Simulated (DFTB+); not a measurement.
**C2H7AlBr3P: geometry relaxation**

The run: geometry relaxation of C2H7AlBr3P (Al(PMe2H)Br3). Method and program: GFN2-xTB, R-SCC, dispersion built in (DFTB+ 25.1).

The geometry comes from this level: GFN2-xTB.

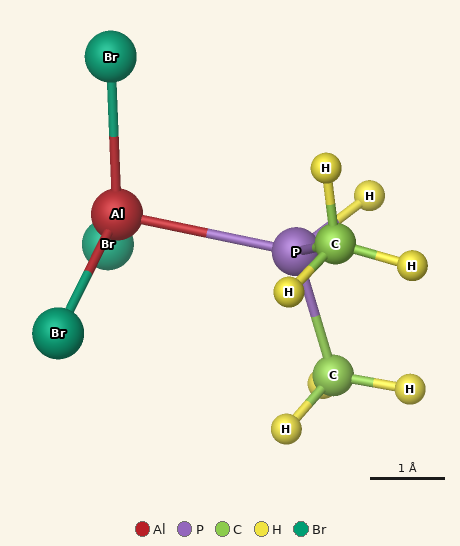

Fig. 1: The input geometry (ball-and-stick view, seen at a tilt). Sticks mark near contacts. Bond lengths as drawn: Al–Br 2.26 to 2.27 Å, Al–P 2.51 Å, C–H 1.09 Å, C–P 1.82 Å and H–P 1.39 Å.

**Input (dftb_in.hsd)**
```
Geometry = GenFormat {
  <<< "start.gen"
}

Driver = gDIIS {
  MovedAtoms = 1:-1
  MaxForceComponent = 0.001
  MaxSteps = 100
  AppendGeometries = Yes
}

Hamiltonian = xTB {
  Method = "GFN2-xTB"
  Charge = 0
  Filling = Fermi {
    Temperature [Kelvin] = 300
  }
}

Analysis = {
  PrintForces = Yes
}

Options = {
  WriteResultsTag = Yes
}

ParserOptions = {
  ParserVersion = 14
}
```

**File start.gen**
```
14 C
Al P C H Br
   1  1     -0.645330     -0.018780     -2.217850
   2  2     -0.450640     -0.028510      0.283380
   3  3      0.509090     -1.420320      0.968290
   4  3      0.365020      1.450730      0.972230
   5  4     -1.586220     -0.087170      1.086800
   6  4      0.008780     -2.358260      0.729810
   7  4      0.612790     -1.322740      2.047540
   8  4      1.497450     -1.426310      0.505900
   9  4      1.344870      1.560090      0.505290
  10  4     -0.230230      2.333630      0.741450
  11  4      0.484400      1.359030      2.050520
  12  5      1.589900      0.015950     -2.624610
  13  5     -1.773680      1.923340     -2.507190
  14  5     -1.726190     -1.980670     -2.541570
```

Launched with:
```bash
dftb+ > output.log
```

**What the program printed**
```
|  DFTB+ development version (commit: a23bfb2)

Reading input file 'dftb_in.hsd'
Parser version: 14

--------------------------------------------------------------------------------
WARNING!
-> This driver is deprecated and will be removed in future versions.
Please use the GeometryOptimisation driver instead.
Path: dftbplusinput/Driver/gDIIS
Line: 5-10 (File: dftb_in.hsd)

Processed input in HSD format written to 'dftb_pin.hsd'

Starting initialization...
--------------------------------------------------------------------------------
OpenMP threads:              1
Chosen random seed:          1617648929
Current stacksize:           unlimited
Mode:                        Modified gDIIS relaxation
WARNING!
-> This geometry optimisation method requires force related energies for accurate minimisation.
Self consistent charges:     Yes
SCC-tolerance:                 0.100000E-04
Max. scc iterations:                    100
Shell resolved Hubbard:      Yes
Spin polarisation:           No
Nr. of up electrons:            22.000000
Nr. of down electrons:          22.000000
Periodic boundaries:         No
Electronic solver:           Relatively robust
Mixer:                       Broyden mixer
Mixing parameter:                  0.200000
Nr. of chrg. vec. in memory:            100
Max. SCC-cycles:                        100
Nr. of moved atoms:                      14
Max. nr. of geometry steps:             100
Force tolerance:               0.100000E-02
tblite library version:      0.3.0
-> parametrization:          GFN2-xTB
-> repulsion:                Yes
-> dispersion:               Yes
-> halogen bonding:          No
-> electrostatics:           Yes
   -> isotropic:             Yes
   -> anisotropic:           Yes
   -> third-order:           Yes
Electronic temperature:              0.950045E-03 H      0.258520E-01 eV
Initial charges:             Set automatically (system chrg:   0.000E+00)
Included shells:            Al:  s, p, d
                             P:  s, p, d
                             C:  s, p
                             H:  s
                            Br:  s, p, d
Extra options:
                             Mulliken analysis
Force type                   original

--------------------------------------------------------------------------------

***  Geometry step: 0

 iSCC Total electronic   Diff electronic      SCC error
    1   -0.23745048E+02    0.00000000E+00    0.17098195E+01
    2   -0.23986564E+02   -0.23745048E+02    0.11792451E+01
    3   -0.24032754E+02   -0.24151581E+00    0.10123204E+01
    4   -0.24062214E+02   -0.46190246E-01    0.27428088E+00
    5   -0.24063792E+02   -0.29459875E-01    0.25450921E+00
    6   -0.24053972E+02   -0.15779697E-02    0.22209934E+00
    7   -0.24063096E+02    0.98205877E-02    0.94583635E-01
    8   -0.24065278E+02   -0.91241866E-02    0.81775812E-01
    9   -0.24067206E+02   -0.21824234E-02    0.22961080E-01
   10   -0.24067525E+02   -0.19272814E-02    0.17874738E-01
   11   -0.24067665E+02   -0.31920484E-03    0.10944312E-01
   12   -0.24067868E+02   -0.14039747E-03    0.61692845E-02
   13   -0.24067811E+02   -0.20289705E-03    0.24781629E-02
   14   -0.24067795E+02    0.57459455E-04    0.16085454E-02
   15   -0.24067814E+02    0.15421901E-04    0.35626153E-02
   16   -0.24067802E+02   -0.18323507E-04    0.24599628E-02
   17   -0.24067783E+02    0.11116399E-04    0.92812378E-03
   18   -0.24067795E+02    0.19113416E-04    0.30401828E-03
   19   -0.24067797E+02   -0.11985332E-04    0.33287113E-03
   20   -0.24067796E+02   -0.14360189E-05    0.68502165E-04
   21   -0.24067795E+02    0.71823985E-06    0.30308427E-04
   22   -0.24067795E+02    0.96124088E-06    0.35445204E-04
   23   -0.24067795E+02    0.35427342E-06    0.14942611E-04
   24   -0.24067795E+02   -0.17811633E-06    0.94650612E-05

Total Energy:                      -23.9140002479 H         -650.7331 eV
Extrapolated to 0K:                -23.9140002479 H         -650.7331 eV
Total Mermin free energy:          -23.9140002479 H         -650.7331 eV
Force related energy:              -23.9140002479 H         -650.7331 eV

Maximal force component:             0.344324E-03
Averaged force norm:                 0.185384E-03

Geometry converged

--------------------------------------------------------------------------------
--------------------------------------------------------------------------------
SCC                                    +       0.06 ( 80.1%)       0.09 ( 85.4%)
--------------------------------------------------------------------------------
Missing                                +       0.01 ( 19.9%)       0.02 ( 14.6%)
Total                                  =       0.07 (100.0%)       0.10 (100.0%)
--------------------------------------------------------------------------------
```

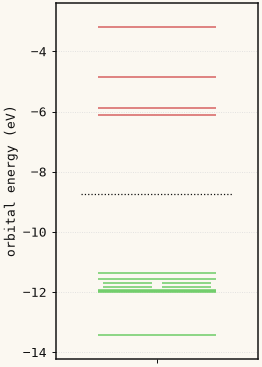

Fig. 2: Orbital energies near the frontier; the dotted line parts filled from empty levels, and levels within 0.02 eV of each other stand side by side. Highest filled −11.37 eV, lowest empty −6.13 eV, 5.24 eV apart.

**Key numbers**

| quantity | value |
| --- | --- |
| outcome | converged |
| total energy | −23.914000 hartree |
| basis functions | 60 |
| largest force | 0.021 eV/Å |
| HOMO | −11.37 eV |
| LUMO | −6.13 eV |
| dipole moment | 7.09 D |
| hardware | 1 thread of Intel Xeon @ 2.50GHz (Skylake/Cascade Lake), 144 GiB of memory available, shared host |
| peak memory | 0.072 GiB |

Settings chosen away from the usual ones: optimiser.

The DFTB+ run behind this (14 atoms in its input) took 0.16 s of wall time on one thread of Intel Xeon Platinum 8259CL (Skylake/Cascade Lake). The machine was shared with other jobs, which can slow a run.
